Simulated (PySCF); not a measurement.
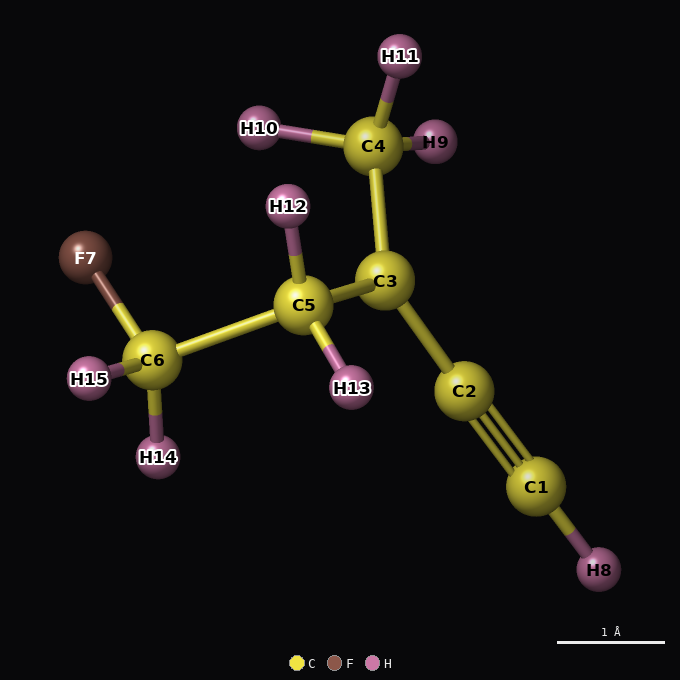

Orthographic view with a scale bar. Charge +1, singlet. Geometry: an end point of a reaction path computed with GFN2-xTB.

Write Cartesian coordinates in Å in the frame of the picture: x to the right, y up, z towards the viewer, origin at the mean of the atomic positions.

```xyz
15
C6H8F
C    1.97  -1.71  -1.11
C    1.30  -0.82  -0.64
C    0.56   0.21  -0.10
C    0.45   1.47  -0.80
C   -0.20  -0.02   1.13
C   -1.62  -0.53   0.72
F   -2.24   0.43  -0.01
H    2.56  -2.49  -1.52
H    1.03   1.51  -1.72
H   -0.62   1.64  -1.02
H    0.70   2.31  -0.15
H   -0.35   0.91   1.69
H    0.24  -0.79   1.76
H   -1.56  -1.43   0.11
H   -2.21  -0.70   1.63
```

The PBE0/pcSseg-1 NMR shielding run behind this (15 atoms in its input) took 13 s (wall time) on one thread of Arm Neoverse V2, with a peak memory of 0.73 GiB. The host was shared with other jobs, which can slow a run.
